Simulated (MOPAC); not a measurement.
# PM6-D3 run of VNH3ClO2 (SMILES [NH2][V](=[O])([OH])[Cl])

Aim: the adiabatic ionisation energy of VNH3ClO2 at PM6-D3, from 2 runs. 

Program for the calculation: MOPAC 23.2.5.

## (1) Starting point

The species is VNH3ClO2 (8 atoms), meant as a singlet with charge 0. As SMILES, `[NH2][V](=[O])([OH])[Cl]`. All atoms were displaced at random from a relaxed shape. The run starts from this shape.

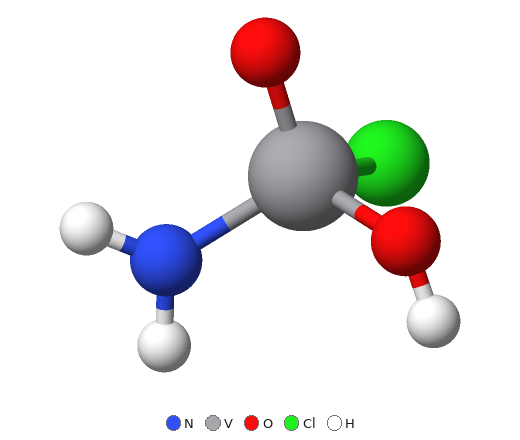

Viewed from a chosen angle; nitrogen blue, vanadium grey, oxygen red, chlorine green, hydrogen white.

## (2) A structure relaxation at PM6-D3

File calc.mop:

```
PM6-D3 PRECISE DISP GRADIENTS EF GNORM=0.05 CYCLES=300 AUX(PRECISION=9) THREADS=1
ClH3NO2V, PM6-D3
[NH2][V](=[O])([OH])[Cl]
N     -0.702011 1     1.069050 1     0.174676 1
V      0.605465 1    -0.172302 1     0.068622 1
O      1.577900 1     0.161001 1     1.228286 1
O      0.006963 1    -1.814401 1     0.291108 1
Cl     1.562889 1    -0.028536 1    -1.897771 1
H     -1.485288 1     1.091858 1    -0.470222 1
H     -0.722359 1     1.798554 1     0.835853 1
H     -0.677577 1    -2.175830 1    -0.270288 1
```

The run is started by

```sh
$ mopac calc.mop
```

calc.out:

```text
MOPAC v23.2.5
PM6-D3 CALCULATION RESULTS
[...]
 *  GNORM      - EXIT WHEN GRADIENT NORM DROPS BELOW 0.050
[...]
           Empirical Formula: H3 N O2 V Cl  =     8 atoms
      MOLECULAR POINT GROUP   :   C1
[...]
 CYCLE:     1 TIME:   0.008 TIME LEFT:  2.00D  GRAD.:    48.342 HEAT: -143.2953
[...]
 CYCLE:    39 TIME:   0.000 TIME LEFT:  2.00D  GRAD.:     0.029 HEAT: -158.0505
[...]
     SCF FIELD WAS ACHIEVED
[...]
                              SUM =       -158.05053 KCAL/MOL = FINAL HEAT OF FORMATION
          TOTAL ENERGY            =      -1166.66346 EV
          ELECTRONIC ENERGY       =      -3282.84715 EV
          CORE-CORE REPULSION     =       2116.18368 EV
          COSMO AREA              =        122.94 SQUARE ANGSTROMS
          COSMO VOLUME            =        111.42 CUBIC ANGSTROMS
          GRADIENT NORM           =          0.02949          =       0.01043 PER ATOM
          IONIZATION POTENTIAL    =          9.610471 EV
          HOMO LUMO ENERGIES (EV) =         -9.610  0.327
          NO. OF FILLED LEVELS    =         16
          MOLECULAR WEIGHT        =        135.4237         POINT GROUP:  C1
[...]
                             CARTESIAN COORDINATES
   1    N       -0.705307266     1.133007485     0.144647455
   2    V        0.588289024    -0.164125243     0.083933099
   3    O        1.612575490     0.107212926     1.248715568
   4    O       -0.085456173    -1.762921442     0.117025569
   5   Cl        1.585541072    -0.021010394    -1.881323477
   6    H       -1.560005045     1.064516101    -0.375190784
   7    H       -0.728193357     1.932966569     0.743705974
   8    H       -0.366911199    -2.614891758     0.244557218
           Empirical Formula: H3 N O2 V Cl  =     8 atoms
      MOLECULAR POINT GROUP   :   C1
[...]
              NET ATOMIC CHARGES AND DIPOLE CONTRIBUTIONS
  ATOM NO.   TYPE          CHARGE      No. of ELECS.   s-Pop       p-Pop       d-Pop
    1          N          -0.410319        5.4103     1.49541     3.91491
    2          V           0.840505        4.1595     0.68420     0.93062     2.54468
    3          O          -0.414105        6.4141     1.67857     4.73554
    4          O          -0.462272        6.4623     1.56896     4.89331
    5         Cl          -0.277219        7.2772     1.99702     5.27927     0.00094
    6          H           0.198511        0.8015     0.80149
    7          H           0.206581        0.7934     0.79342
    8          H           0.318318        0.6817     0.68168
 DIPOLE           X         Y         Z       TOTAL
 POINT-CHG.    -4.135    -0.232     0.569     4.180
 HYBRID        -0.838    -0.407    -0.521     1.067
 SUM           -4.972    -0.638     0.049     5.013
[...]
 * JOB ENDED NORMALLY *
[...]
```

It took 0.2 s on 1 thread of Arm Neoverse V1, shared host.

The path in brief:

| step | energy from the first frame kept (eV) | largest force (eV/Å) |
| --- | --- | --- |
| 0 | 0.0000 | 1.2955 |
| 2 | -0.2110 | 1.8388 |
| 4 | -0.3639 | 1.9587 |
| 6 | -0.5055 | 0.5334 |
| 8 | -0.5994 | 0.7826 |
| 10 | -0.6204 | 0.1346 |
| 12 | -0.6285 | 0.1941 |
| 14 | -0.6334 | 0.0667 |
| 16 | -0.6358 | 0.0956 |
| 18 | -0.6380 | 0.0549 |
| 20 | -0.6386 | 0.0329 |
| 22 | -0.6391 | 0.0445 |
| 24 | -0.6396 | 0.0288 |
| 26 | -0.6398 | 0.0129 |
| 28 | -0.6398 | 0.0079 |
| 30 | -0.6398 | 0.0050 |
| 32 | -0.6398 | 0.0032 |
| 34 | -0.6398 | 0.0041 |
| 36 | -0.6398 | 0.0018 |
| 38 | -0.6399 | 0.0007 |

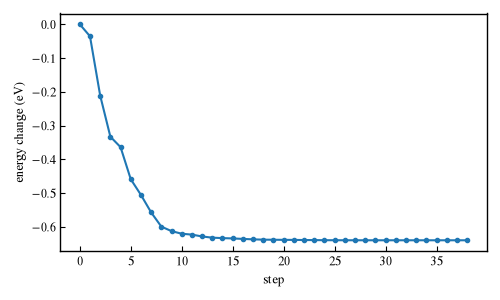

Energy along the run.

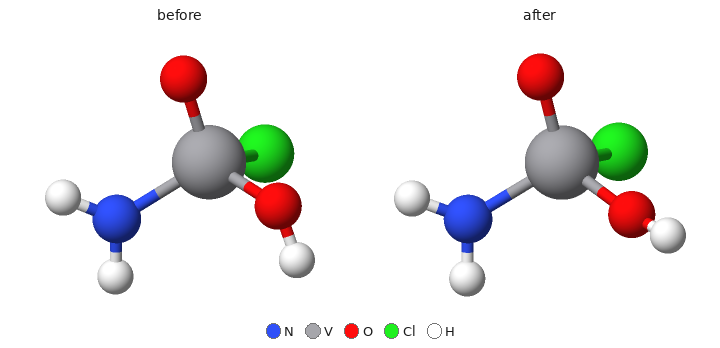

Before and after, at one scale.

After the run. Bond lengths: N1–V2 1.833 Å, V2–O3 1.575 Å, V2–O4 1.735 Å, V2–Cl5 2.208 Å, N1–H6 1.003 Å, N1–H7 1.000 Å, O4–H8 0.906 Å. Angles: N1–V2–O3 108.2°, N1–V2–O4 112.2°, N1–V2–Cl5 107.6°, O3–V2–O4 113.4°, O3–V2–Cl5 110.7°, O4–V2–Cl5 104.6°, V2–N1–H6 122.4°, V2–N1–H7 127.0°, V2–O4–H8 171.7°, H6–N1–H7 110.2°.

## (3) The doublet cation: a structure relaxation at PM6-D3

File mol.mop:

```
DISP CHARGE=1 GNORM=0.05 CYCLES=300 PM6-D3 AUX(PRECISION=6) T=10M THREADS=1


N     -0.705307 +1     1.133007 +1     0.144647 +1
V      0.588289 +1    -0.164125 +1     0.083933 +1
O      1.612575 +1     0.107213 +1     1.248716 +1
O     -0.085456 +1    -1.762921 +1     0.117026 +1
Cl     1.585541 +1    -0.021010 +1    -1.881323 +1
H     -1.560005 +1     1.064516 +1    -0.375191 +1
H     -0.728193 +1     1.932967 +1     0.743706 +1
H     -0.366911 +1    -2.614892 +1     0.244557 +1
```

The run is started by

```sh
$ mopac mol.mop
```

mol.out, cut to the lines that bear on the results:

```text
MOPAC v23.2.5
PM6-D3 CALCULATION RESULTS
[...]
 *  GNORM      - EXIT WHEN GRADIENT NORM DROPS BELOW 0.050
[...]
           Empirical Formula: H3 N O2 V Cl  =     8 atoms
      MOLECULAR POINT GROUP   :   C1
[...]
 CYCLE:     1 TIME:   0.016 TIME LEFT: 10.00M  GRAD.:   134.228 HEAT:  48.02443
[...]
 CYCLE:    66 TIME:   0.008 TIME LEFT:  9.99M  GRAD.:     0.043 HEAT:  33.13604
[...]
     SCF FIELD WAS ACHIEVED
[...]
                              SUM =         33.13604 KCAL/MOL = FINAL HEAT OF FORMATION
          TOTAL ENERGY            =      -1158.36725 EV
          ELECTRONIC ENERGY       =      -3255.97769 EV
          CORE-CORE REPULSION     =       2097.61045 EV
          COSMO AREA              =        124.93 SQUARE ANGSTROMS
          COSMO VOLUME            =        112.58 CUBIC ANGSTROMS
          GRADIENT NORM           =          0.04336          =       0.01533 PER ATOM
          IONIZATION POTENTIAL    =         14.910796 EV
          ALPHA SOMO LUMO (EV)    =        -15.027 -5.365
          BETA  SOMO LUMO (EV)    =        -14.911 -6.721
          NO. OF ALPHA ELECTRONS  =         16
          NO. OF BETA  ELECTRONS  =         15
          MOLECULAR WEIGHT        =        135.4237         POINT GROUP:  C1
[...]
                             CARTESIAN COORDINATES
[...]
              NET ATOMIC CHARGES AND DIPOLE CONTRIBUTIONS
  ATOM NO.   TYPE          CHARGE      No. of ELECS.   s-Pop       p-Pop       d-Pop
    1          N          -0.092484        5.0925     1.55395     3.53853
    2          V           0.956927        4.0431     0.66674     0.83615     2.54018
    3          O          -0.303457        6.3035     1.68385     4.61961
    4          O          -0.385873        6.3859     1.57926     4.80661
    5         Cl          -0.007668        7.0077     1.99647     5.01010     0.00110
    6          H           0.239045        0.7610     0.76095
    7          H           0.240634        0.7594     0.75937
    8          H           0.352877        0.6471     0.64712
 DIPOLE           X         Y         Z       TOTAL
 POINT-CHG.    -5.804     1.580     0.439     6.032
 HYBRID        -1.368     0.274    -0.386     1.447
 SUM           -7.172     1.854     0.054     7.408
[...]
                    (S**2)  =    0.770717
[...]
 * JOB ENDED NORMALLY *
[...]
```

Run time: 0.4 s. Hardware: 1 thread of Arm Neoverse V1, shared host.

Step by step:

| step | energy from the first frame kept (eV) | largest force (eV/Å) |
| --- | --- | --- |
| 0 | 0.0000 | 4.7673 |
| 3 | -0.5264 | 0.9883 |
| 6 | -0.5901 | 0.4439 |
| 9 | -0.6073 | 0.1051 |
| 12 | -0.6109 | 0.0813 |
| 15 | -0.6135 | 0.0724 |
| 18 | -0.6164 | 0.0824 |
| 21 | -0.6170 | 0.0168 |
| 24 | -0.6172 | 0.0179 |
| 27 | -0.6180 | 0.0277 |
| 30 | -0.6200 | 0.0394 |
| 33 | -0.6242 | 0.1279 |
| 36 | -0.6274 | 0.1029 |
| 39 | -0.6322 | 0.1340 |
| 42 | -0.6339 | 0.0275 |
| 45 | -0.6365 | 0.1773 |
| 48 | -0.6403 | 0.0927 |
| 51 | -0.6417 | 0.0992 |
| 54 | -0.6441 | 0.0895 |
| 57 | -0.6455 | 0.0147 |
| 60 | -0.6456 | 0.0240 |
| 63 | -0.6456 | 0.0068 |
| 65 | -0.6456 | 0.0012 |

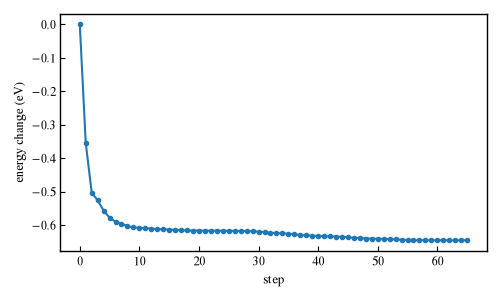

Energy along the run.

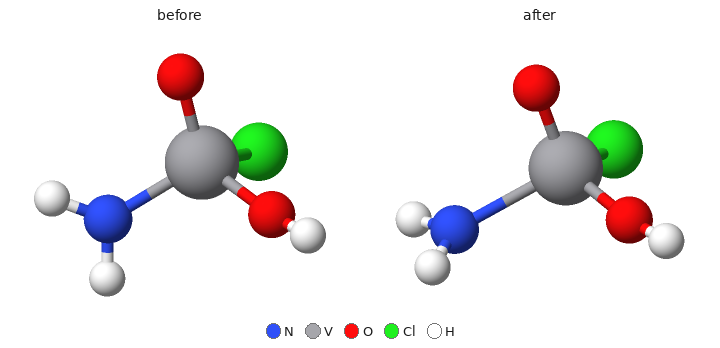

Before and after, at one scale.

After the run. Bond lengths: N1–V2 2.113 Å, V2–O3 1.559 Å, V2–O4 1.693 Å, V2–Cl5 2.071 Å, N1–H6 1.009 Å, N1–H7 1.010 Å, O4–H8 0.937 Å. Angles: N1–V2–O3 99.3°, N1–V2–O4 109.6°, N1–V2–Cl5 110.9°, O3–V2–O4 112.5°, O3–V2–Cl5 111.7°, O4–V2–Cl5 112.1°, V2–N1–H6 125.3°, V2–N1–H7 123.4°, V2–O4–H8 171.2°, H6–N1–H7 111.0°.

## (4) Results

At PM6-D3:

| quantity | value |
| --- | --- |
| run 1, PM6-D3: total energy at the end | -42.87409 Eh |
| run 1, PM6-D3: dipole moment | 5.01 D |
| run 1, PM6-D3: HOMO energy | -9.61 eV |
| run 1, PM6-D3: LUMO energy | 0.33 eV |
| run 1, PM6-D3: HOMO–LUMO gap | 9.94 eV |
| run 1, PM6-D3: dispersion energy | -8.59 kJ/mol |
| run 1, PM6-D3: heat of formation | -158.1 kcal/mol |
| doublet cation: total energy at the end | -42.56921 Eh |
| doublet cation: HOMO energy (over α and β) | -14.91 eV |
| doublet cation: LUMO energy (over α and β) | -6.72 eV |
| doublet cation: dispersion energy | -9.18 kJ/mol |
| doublet cation: heat of formation | 33.1 kcal/mol |
| doublet cation: ⟨S²⟩ | 0.771 |
| adiabatic ionisation energy (to the doublet cation, no zero-point term) | 8.291 eV |

**Reading.** The adiabatic ionisation energy (to the doublet cation, no zero-point term) is 8.29 eV (191 kcal/mol). The optimisation (run 1, PM6-D3) took 38 steps and changed the energy by -0.640 eV. The optimisation (doublet cation) took 65 steps and changed the energy by -0.646 eV.
